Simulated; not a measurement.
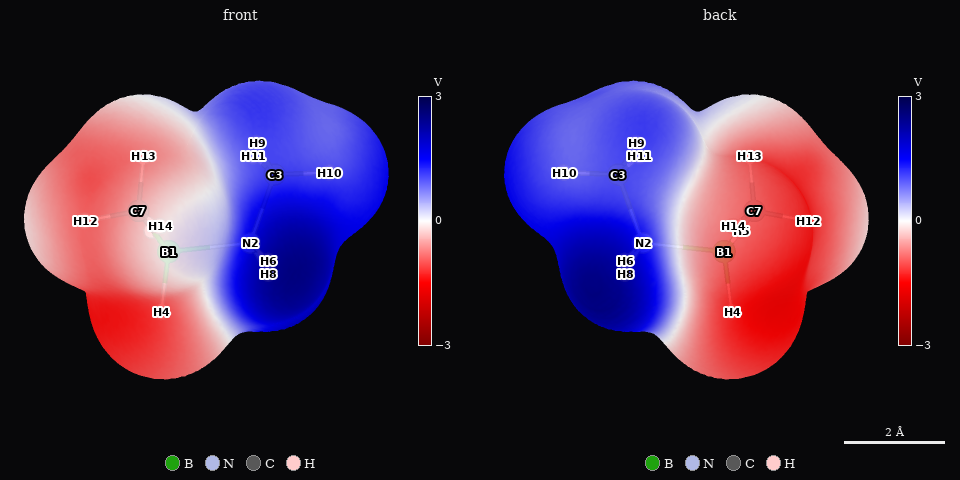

Figure 1: C2H10BN. The molecular electrostatic potential painted on the density surface at 0.002 e/bohr³, seen from the front and from behind; red is negative and blue positive.

The product side of a reaction path; geometry: PBE0-D4/def2-TZVP.

Method: RKS PBE0-D4/def2-TZVPP.

```yaml
atoms:
  - { symbol: B, position_ang: [-0.3592, 1.0253, -0.0095] }
  - { symbol: N, position_ang: [0.6292, 0.0225, 0.8340] }
  - { symbol: C, position_ang: [0.1871, -1.3762, 0.9116] }
  - { symbol: H, position_ang: [0.1520, 2.1205, 0.1550] }
  - { symbol: H, position_ang: [-1.4272, 0.9376, 0.5732] }
  - { symbol: H, position_ang: [1.5550, 0.0706, 0.4168] }
  - { symbol: C, position_ang: [-0.3947, 0.5578, -1.5471] }
  - { symbol: H, position_ang: [0.7142, 0.4103, 1.7682] }
  - { symbol: H, position_ang: [0.1423, -1.7848, -0.0957] }
  - { symbol: H, position_ang: [0.8608, -1.9797, 1.5229] }
  - { symbol: H, position_ang: [-0.8160, -1.3919, 1.3351] }
  - { symbol: H, position_ang: [-0.9668, 1.2849, -2.1315] }
  - { symbol: H, position_ang: [-0.8764, -0.4121, -1.7200] }
  - { symbol: H, position_ang: [0.5999, 0.5152, -2.0132] }
```

Describe the electrostatic potential map.

Answer. The most negative region (about −1.6 V) lies over H4, the most positive (about +2.5 V) over H6 and H8.

Run time: the PBE0-D4/def2-TZVPP run behind this (14 atoms in its input) took 2.4 s on 4 threads of Arm Neoverse V1. Launch command: `dft run in.yaml --threads 4 --pin off --events-out ev --progress --plain --max-ram 9574MiB`. The host was shared, so the time is rough. The program was a development build.
